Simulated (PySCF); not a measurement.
# Spin–spin coupling calculation of C4H10Se

System: C4H10Se, SMILES C[Se]C(C)C.
Method: wB97X-D/cc-pVDZ indirect spin-spin coupling, non-relativistic, gas phase (PySCF 2.14.0).

The geometry comes from this level: GFN2-xTB. It belongs to a series of runs on one base structure; here: wB97X-D/cc-pVDZ; conv 1e-11.

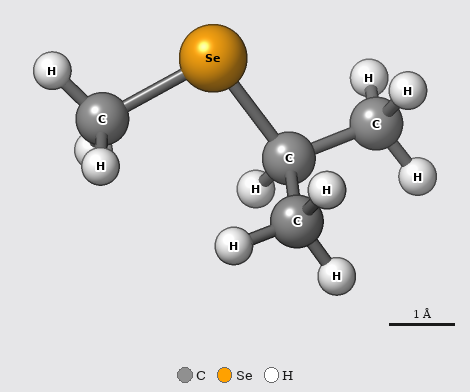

*The input geometry (ball-and-stick view, seen at a tilt).*

**The input**
```
{"job": {"kind": "j", "xc": "wB97X-D", "basis": "cc-pVDZ", "scf": {"conv": 1e-11}}, "charge": 0, "multiplicity": 1}
C      2.456018    -0.198010     0.212274
Se     0.853673    -0.885552     1.092742
C     -0.498288    -0.210981    -0.220742
C     -0.653602     1.294475    -0.111038
C     -1.810598    -0.935829     0.023071
H      2.485529    -0.562058    -0.811881
H      2.455791     0.888625     0.235046
H      3.310396    -0.576243     0.766329
H     -0.091599    -0.481531    -1.201052
H     -1.371398     1.647562    -0.850376
H      0.291914     1.803058    -0.287020
H     -1.014374     1.566984     0.878781
H     -2.192763    -0.701342     1.015672
H     -1.675801    -2.013777    -0.048477
H     -2.549312    -0.627392    -0.715242
```

The first line tells a small driver script what to run in PySCF; the rest is the geometry in Å.

Run on 1 CPU thread, shared host.

Run as:
```bash
OMP_NUM_THREADS=1 python <driver script> task.json out
```

**Output**
```
final grid: 111632 points
cycle   1  E = -2559.9597621185  dE = -4.954e-01  |g| = 2.486e-01  |ddm| = 6.414e+00
cycle   2  E = -2559.9756666531  dE = -1.590e-02  |g| = 1.594e-01  |ddm| = 9.670e-01
cycle   3  E = -2559.9818994820  dE = -6.233e-03  |g| = 2.835e-02  |ddm| = 3.511e-01
cycle   4  E = -2559.9821293321  dE = -2.299e-04  |g| = 1.243e-02  |ddm| = 6.849e-02
cycle   5  E = -2559.9821712056  dE = -4.187e-05  |g| = 2.727e-03  |ddm| = 2.850e-02
cycle   6  E = -2559.9821741039  dE = -2.898e-06  |g| = 9.698e-04  |ddm| = 7.414e-03
cycle   7  E = -2559.9821744368  dE = -3.328e-07  |g| = 2.885e-04  |ddm| = 2.896e-03
cycle   8  E = -2559.9821744748  dE = -3.808e-08  |g| = 9.072e-05  |ddm| = 1.040e-03
cycle   9  E = -2559.9821744778  dE = -3.010e-09  |g| = 2.356e-05  |ddm| = 2.359e-04
cycle  10  E = -2559.9821744781  dE = -2.897e-10  |g| = 6.129e-06  |ddm| = 9.847e-05
cycle  11  E = -2559.9821744782  dE = -3.729e-11  |g| = 1.966e-06  |ddm| = 2.318e-05
cycle  12  E = -2559.9821744782  dE =  9.095e-12  |g| = 6.017e-07  |ddm| = 1.065e-05
converged SCF energy = -2559.9821744782

Indirect spin-spin couplings (Hz)
  i      j    bonds     total        FC       PSO       DSO        SD
  0 C    2 C    2     -0.421    -0.425     0.005    -0.001         -
  0 C    3 C    3      0.426     0.428    -0.010     0.008         -
  0 C    4 C    3      2.483     2.600    -0.009    -0.108         -
  0 C    5 H    1    128.657   127.033     0.600     1.025         -
  0 C    6 H    1    128.348   126.722     0.601     1.025         -
  0 C    7 H    1    129.352   127.722     0.626     1.005         -
  0 C    8 H    3      2.037     1.836    -0.039     0.240         -
  0 C   10 H    4      0.381     0.171    -0.157     0.368         -
  0 C   11 H    4     -0.156    -0.067     0.097    -0.186         -
  0 C   12 H    4     -0.386    -0.028     0.130    -0.488         -
  0 C   13 H    4     -0.158     0.150     0.080    -0.388         -
  0 C   14 H    4      0.885     1.067     0.156    -0.338         -
  2 C    3 C    1     45.707    46.009    -0.583     0.281         -
  2 C    4 C    1     47.354    47.581    -0.507     0.280         -
  2 C    5 H    3      1.767     1.640    -0.067     0.194         -
  2 C    6 H    3      0.632     0.570    -0.018     0.081         -
  2 C    7 H    3      5.570     5.944     0.171    -0.545         -
  2 C    8 H    1    138.084   136.433     0.214     1.437         -
  2 C    9 H    2     -0.600    -0.899     0.230     0.069         -
  2 C   10 H    2     -2.274    -2.450     0.056     0.120         -
  2 C   11 H    2     -3.114    -3.299     0.054     0.130         -
  2 C   12 H    2     -2.963    -3.163     0.071     0.129         -
  2 C   13 H    2     -2.141    -2.327     0.072     0.114         -
  2 C   14 H    2     -0.384    -0.670     0.221     0.064         -
  3 C    4 C    2     -0.663    -0.530    -0.158     0.025         -
  3 C    6 H    4      0.260     0.116    -0.115     0.259         -
  3 C    7 H    4     -0.363    -0.188     0.156    -0.331         -
  3 C    8 H    2     -0.044    -0.148     0.095     0.009         -
  3 C    9 H    1    119.240   117.577     0.864     0.798         -
  3 C   10 H    1    122.414   120.736     0.808     0.870         -
  3 C   11 H    1    124.302   122.717     0.717     0.868         -
  3 C   12 H    3      2.431     2.339    -0.001     0.092         -
  3 C   13 H    3      7.559     7.677     0.282    -0.401         -
  3 C   14 H    3      1.795     1.708     0.031     0.056         -
  4 C    5 H    4     -0.326    -0.193     0.082    -0.215         -
  4 C    6 H    4     -0.341    -0.141     0.124    -0.324         -
  4 C    8 H    2     -1.670    -1.792     0.116     0.005         -
  4 C    9 H    3      1.964     1.870     0.035     0.059         -
  4 C   10 H    3      7.642     7.754     0.283    -0.396         -
  4 C   11 H    3      2.343     2.231     0.023     0.090         -
  4 C   12 H    1    122.673   121.004     0.806     0.863         -
  4 C   13 H    1    123.451   121.810     0.801     0.840         -
  4 C   14 H    1    122.596   120.964     0.843     0.789         -
  5 H    6 H    2     -6.311    -6.637     2.232    -1.905         -
  5 H    7 H    2     -8.947    -9.298     2.278    -1.927         -
  5 H    8 H    4      1.229     0.034    -1.198     2.393         -
  5 H    9 H    5     -0.170    -0.034     0.444    -0.579         -
  5 H   10 H    5      0.442     0.026    -0.288     0.704         -
  5 H   11 H    5     -0.522    -0.005     0.684    -1.201         -
  5 H   12 H    5     -0.841     0.003     0.616    -1.460         -
  5 H   13 H    5     -0.346     0.029     0.130    -0.505         -
  5 H   14 H    5     -0.349    -0.050     0.441    -0.740         -
  6 H    7 H    2     -8.872    -9.239     2.265    -1.898         -
  6 H    8 H    4      0.151    -0.088    -0.015     0.254         -
  6 H    9 H    5      0.161     0.178     0.418    -0.435         -
  6 H   10 H    5      1.149    -0.161    -1.789     3.098         -
  6 H   11 H    5      0.293     0.108    -0.031     0.217         -
  6 H   12 H    5     -0.756    -0.013     0.473    -1.217         -
  6 H   13 H    5     -0.905    -0.002     0.606    -1.509         -
  6 H   14 H    5     -0.580    -0.136     0.592    -1.036         -
  7 H    8 H    4     -1.027    -0.359     0.666    -1.334         -
  7 H    9 H    5     -0.410     0.202     0.832    -1.445         -
  7 H   10 H    5     -0.251    -0.001     0.452    -0.701         -
  7 H   11 H    5     -0.621     0.114     0.599    -1.334         -
  7 H   12 H    5     -1.173    -0.012     0.587    -1.748         -
  7 H   13 H    5     -0.921     0.105     0.466    -1.492         -
  8 H    9 H    3      2.079     1.713     0.398    -0.032         -
  8 H   10 H    3      2.811     2.270     0.267     0.274         -
  8 H   11 H    3      8.733     9.319     1.820    -2.406         -
  8 H   12 H    3      9.495    10.083     1.825    -2.413         -
  8 H   13 H    3      2.512     1.980     0.297     0.235         -
  8 H   14 H    3      2.847     2.486     0.402    -0.041         -
  9 H   10 H    2     -9.884    -9.752     2.027    -2.159         -
  9 H   11 H    2     -9.749    -9.591     2.029    -2.187         -
  9 H   13 H    4     -0.312    -0.009     1.105    -1.408         -
  9 H   14 H    4      0.356    -0.188    -0.806     1.350         -
 10 H   11 H    2     -9.493    -9.529     1.991    -1.955         -
 10 H   12 H    4     -0.448    -0.122     1.078    -1.404         -
 10 H   13 H    4      1.501     2.026     1.249    -1.773         -
 10 H   14 H    4     -0.321    -0.017     1.077    -1.381         -
 11 H   12 H    4      0.676    -0.127    -0.861     1.664         -
 11 H   13 H    4     -0.417    -0.098     1.106    -1.425         -
 12 H   13 H    2     -9.479    -9.532     2.057    -2.004         -
 12 H   14 H    2     -9.949    -9.804     2.061    -2.205         -
 13 H   14 H    2    -10.015    -9.853     2.102    -2.264         -
```

**Results in brief**

```csv
quantity,value
outcome,converged
total energy,−2559.982174 hartree
HOMO,−7.66 eV
LUMO,2.56 eV
dipole moment,1.57 D
wall time,25 s
peak memory,0.85 GiB
```

Settings chosen away from the usual ones: wB97X-D/cc-pVDZ; conv 1e-11. Spin–orbit coupling is left out, which matters for the heavy atoms.

Hardware used: one thread of Arm Neoverse V1. The machine was shared with other jobs.
